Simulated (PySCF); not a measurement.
**GeH₄N (SMILES [NH2][GeH2]) (doublet): density, localisation and related maps**

Input

```
{"job": {"kind": "epr", "basis": "pcH-1"}, "charge": 0, "multiplicity": 2}
N      0.836371    -0.049583    -0.151148
Ge    -0.836017     0.060332     0.595308
H      1.370340    -0.897171    -0.022606
H      1.460258     0.739386    -0.061089
H     -1.482195    -1.147717    -0.162997
H     -1.345634     1.296744    -0.219044
```

Command:

```sh
OMP_NUM_THREADS=1 python probes_run.py task.json out
```

Geometry: GFN2-xTB.

Theory: PySCF 2.14.0, density-fitted response routines, UKS B3LYP, def2-TZVP-core on Ge, pcH-1 on H N, non-relativistic, mean-field spin-orbit, GIAO.

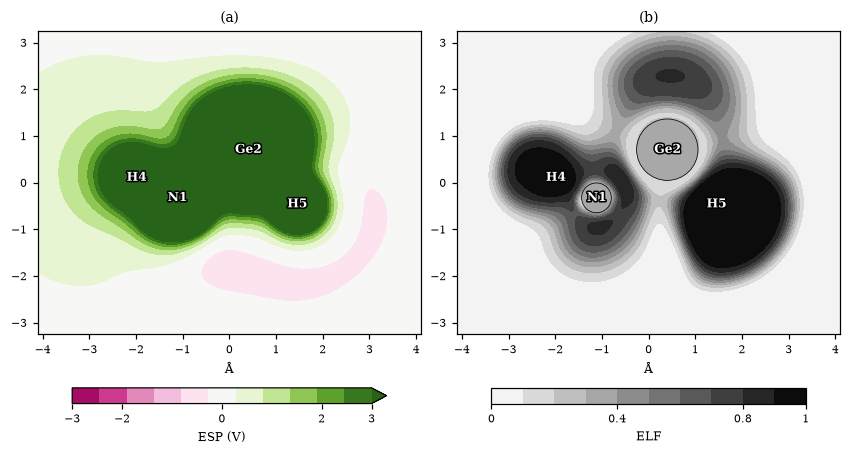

Figure 1. (a) electrostatic potential; (b) electron localisation function on the plane of atoms N1, Ge2 and H5. Grey discs cover the atomic cores in the ELF map.

> Describe what can be read from this map.

Atoms in the plane: N, Ge and H.
Ge–N (1.83 Å): the ELF peaks at about 0.90 in the valence shell of N, 0.6 Å from its nucleus, and is about 0.45 at the midpoint.
N–H (1.01 Å): the ELF climbs to about 1 towards the hydrogen, as it does in any bond to H; a covalent bond by its length.
Ge–H (1.57 Å): the ELF climbs to about 1 towards the hydrogen.
Outside the dense part of the molecule the potential is most negative (−0.4 V) near N1.

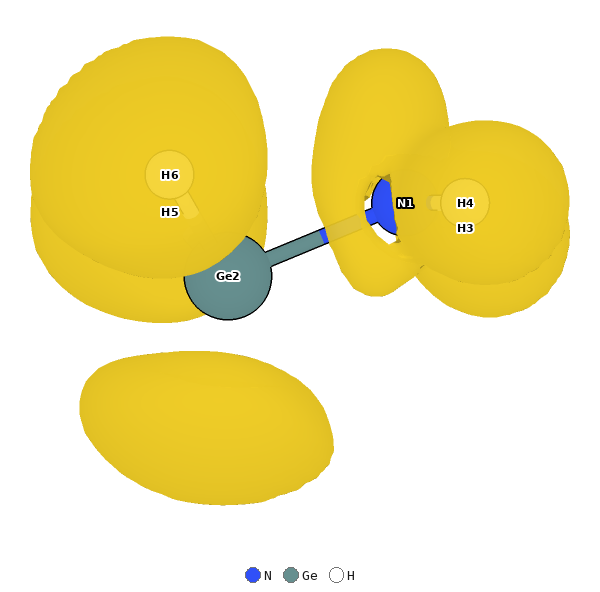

Figure 2. Isosurface of the electron localisation function at 0.75 (yellow), seen from one side. Only the valence region is drawn (cores and ρ < 0.01 e/Å³ removed).

> Describe the localisation domains.

The ELF exceeds this value in two regions around hydrogen nuclei, one lobe on Ge, pointing away from the bonds (non-bonding electrons) and one joined region spread over several atoms (H, N), in which their bonds and any lone pairs are merged.

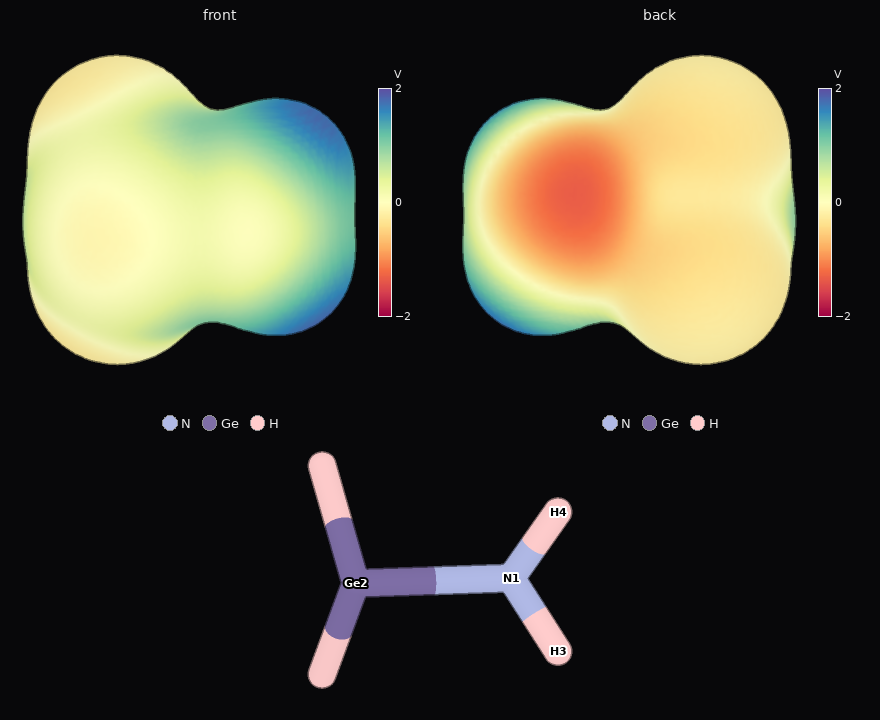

Figure 3. The electrostatic potential painted on the density surface at 0.002 e/bohr³, seen from the front and from behind; the colour scale runs from red (negative) to blue (positive). The bare structure is drawn below in the same view.

> Which sites attract a positive test charge, and which a negative one?

A positive charge is drawn to the negative regions and a negative charge to the positive ones. The most negative region (about −1.3 V) lies over N1, the most positive (about +1.8 V) over H3 and H4. N1 is the likeliest acceptor of a hydrogen bond.

Run time: the PySCF run behind this (6 atoms in its input) took 14 s on one thread of AMD EPYC 9R45, with a peak memory of 0.61 GiB. The host was shared with other jobs.
